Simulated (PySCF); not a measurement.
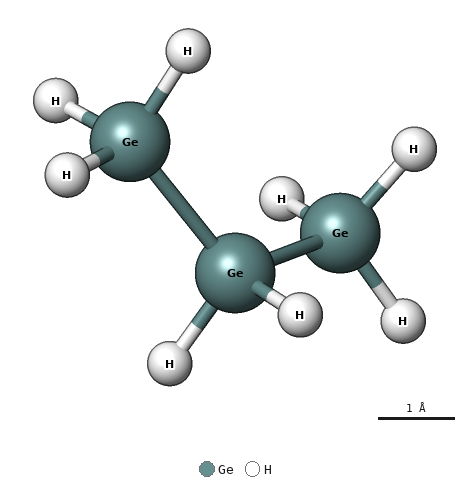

**Figure 1.** The input geometry (ball-and-stick view, seen at an oblique angle). Sticks mark near contacts. Bond lengths as drawn: Ge–Ge 2.38 Å and Ge–H 1.50 to 1.51 Å.

**Run report: Ge3H8, NMR shielding calculation**

Ge3H8, computed with GIAO PBE0/pcSseg-1 NMR shielding, non-relativistic, gas phase (PySCF 2.14.0).

The geometry comes from this level: GFN2-xTB. Figures and captions count atoms from 1; the log counts them from 0 in places.

The input
```
{"job": {"kind": "nmr", "xc": "PBE0", "basis": "pcSseg-1"}, "charge": 0, "multiplicity": 1}
Ge     1.938264     0.715613    -0.024604
Ge     0.162874    -0.869371    -0.107544
Ge    -2.063248    -0.051227     0.100110
H      3.295539     0.094439    -0.167679
H      1.862331     1.756553    -1.102155
H      1.988252     1.491671     1.258282
H      0.399575    -1.928953     0.945154
H      0.279811    -1.670582    -1.384760
H     -2.441033     0.931152    -0.968422
H     -2.316527     0.665921     1.392812
H     -3.100413    -1.132545     0.032842
```

The first line tells a small driver script what to run in PySCF; the rest is the geometry in Å.

Machine: 1 CPU thread, shared host.

Launch command:
```bash
OMP_NUM_THREADS=1 python <driver script> task.json out
```

The program's output
```
coarse grid: 42024 points
cycle   1  E = -6234.2627793094  dE = -2.007e+00  |g| = 1.402e+00  |ddm| = 3.207e+00
cycle   2  E = -6234.2372530103  dE =  2.553e-02  |g| = 1.324e+00  |ddm| = 1.089e+00
cycle   3  E = -6234.3592107119  dE = -1.220e-01  |g| = 1.212e-01  |ddm| = 7.233e-01
cycle   4  E = -6234.3607487409  dE = -1.538e-03  |g| = 1.806e-02  |ddm| = 1.060e-01
cycle   5  E = -6234.3608449689  dE = -9.623e-05  |g| = 4.206e-03  |ddm| = 2.452e-02
cycle   6  E = -6234.3608467616  dE = -1.793e-06  |g| = 1.214e-03  |ddm| = 3.151e-03
final grid: 82096 points
cycle   7  E = -6234.3608069325  dE = -5.387e-08  |g| = 1.333e-03  |ddm| = 2.503e-03
cycle   8  E = -6234.3608069029  dE =  2.963e-08  |g| = 1.565e-03  |ddm| = 2.152e-03
cycle   9  E = -6234.3608072076  dE = -3.047e-07  |g| = 1.163e-04  |ddm| = 1.044e-03
cycle  10  E = -6234.3608072098  dE = -2.185e-09  |g| = 5.223e-06  |ddm| = 9.540e-05
cycle  11  E = -6234.3608072098  dE =  5.457e-12  |g| = 2.920e-06  |ddm| = 7.835e-06
```

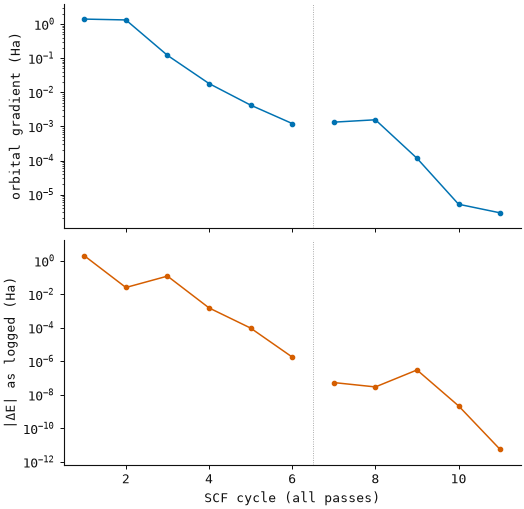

**Figure 2.** Convergence of the self-consistent field: orbital gradient and size of the energy change against the SCF cycle. The dotted line marks the change from a coarse to the final integration grid. The first 6 cycles use a coarse grid, the final grid takes over at cycle 7, and the field converges after 11 cycles in all.

```
converged SCF energy = -6234.3608072098

GIAO shielding tensors (ppm)
atom      isotropic    diamagn.    paramagn.     s11        s22        s33       span
  0 Ge    1673.439    2755.141   -1081.702   1643.311   1656.982   1720.024     76.712
  1 Ge    1697.932    2755.779   -1057.847   1677.267   1684.354   1732.175     54.908
  2 Ge    1673.346    2755.156   -1081.810   1643.545   1657.141   1719.352     75.807
  3 H       28.283      28.548      -0.265     21.083     22.401     41.364     20.282
  4 H       28.425      28.799      -0.374     21.257     23.203     40.816     19.559
  5 H       28.424      28.796      -0.373     21.256     23.198     40.817     19.561
  6 H       28.300      29.270      -0.970     20.768     22.978     41.153     20.385
  7 H       28.300      29.270      -0.970     20.766     22.978     41.156     20.390
  8 H       28.426      28.802      -0.376     21.253     23.203     40.821     19.567
  9 H       28.426      28.802      -0.376     21.254     23.205     40.819     19.566
 10 H       28.276      28.541      -0.265     21.077     22.399     41.352     20.275
```

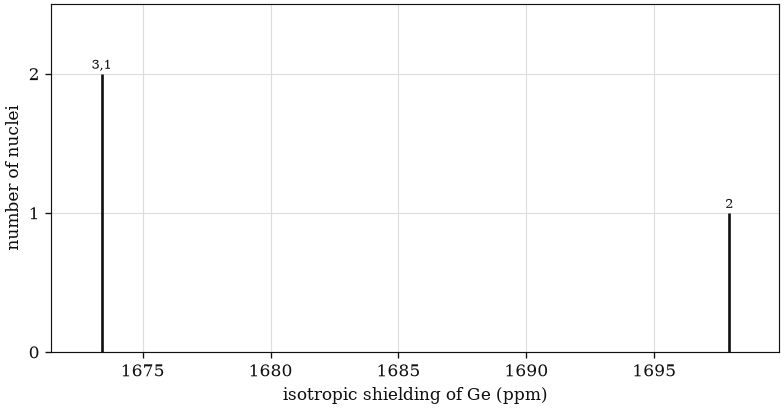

**Figure 3.** Isotropic shieldings of the germanium nuclei in this fixed geometry, labelled by atom number; shielding grows to the right, so chemical shift grows to the left. The least shielded is Ge3 (1673.3 ppm), the most shielded Ge2 (1697.9 ppm).

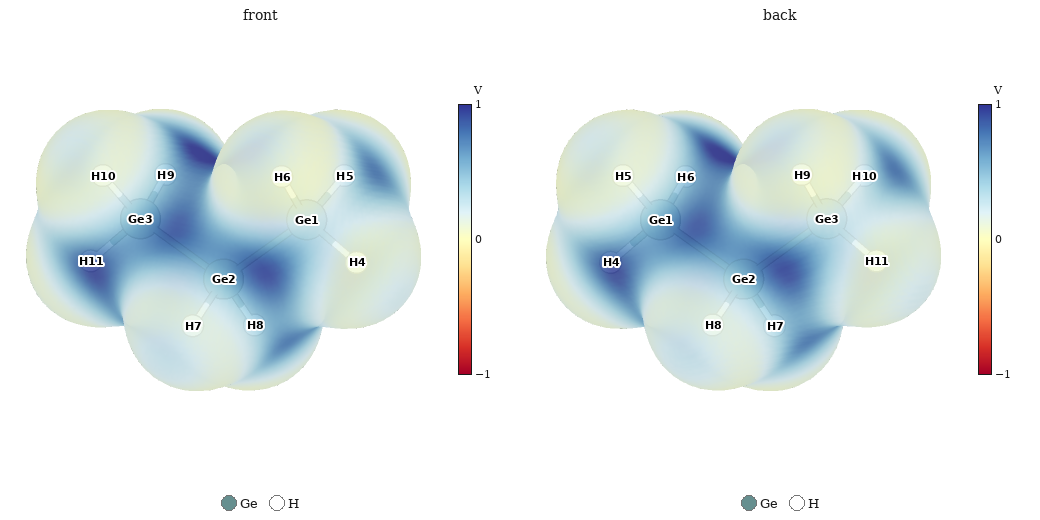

**Figure 4.** The molecular electrostatic potential painted on the density surface at 0.002 e/bohr³, seen at a tilt and from behind; the colour scale runs from red (negative) to blue (positive). Its dipole moment is 0.09 D.

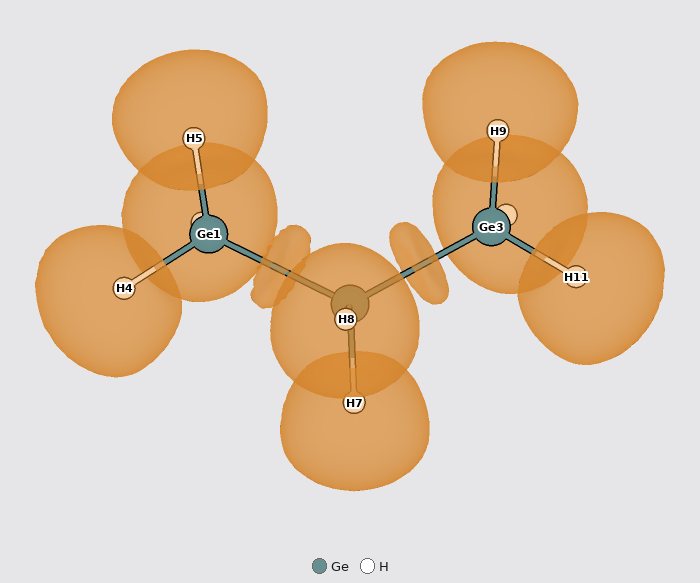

**Figure 5.** Isosurface of the ELF at 0.75 (orange), seen at an oblique angle. Only the valence region is drawn (cores and ρ < 0.01 e/Å³ removed). The ELF exceeds this value in two regions between bonded Ge–Ge atoms (shared pairs) and eight regions around hydrogen nuclei. Values along the shortest contacts: Ge–H (1.50 Å): the ELF climbs to about 1 towards the hydrogen, as it does in any bond to H.

Summary

- outcome: converged
- total energy: −6234.360807 hartree
- HOMO: −8.35 eV
- LUMO: −0.20 eV
- dipole moment: 0.09 D
- isotropic shielding, Ge: 1673.3 to 1697.9 ppm
- isotropic shielding, H: 28.3 to 28.4 ppm
- wall time: 32 s
- peak memory: 0.8 GiB

Notes

Spin–orbit coupling is left out, which matters for the heavy atoms.

Hardware: one thread of Intel Xeon Platinum 8375C. The machine was shared with other jobs.
